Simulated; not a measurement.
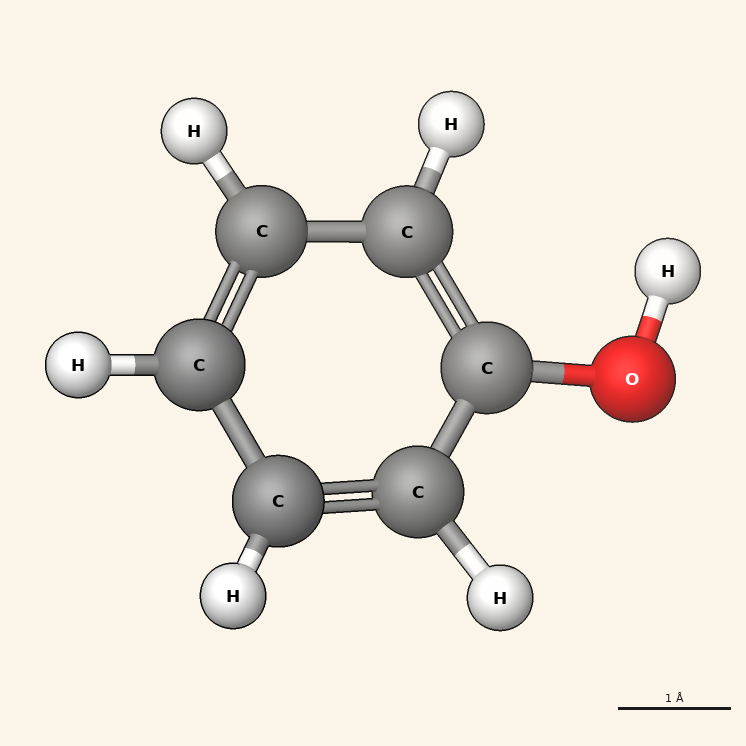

Figure made from data computed with an electronic-structure code.

Rendered structure (ball-and-stick style).

Geometry: a fixed input geometry, not necessarily a minimum.

What does the picture show?

It has 13 atoms: 6 carbon, 6 hydrogen and 1 oxygen (C₆H₆O). As SMILES it reads `Oc1ccccc1`. Independent rings (smallest set): 1 of 6 members, 1 of them aromatic. Among its groups: phenol. Coordination: 6 C trigonal planar; 1 O bent.
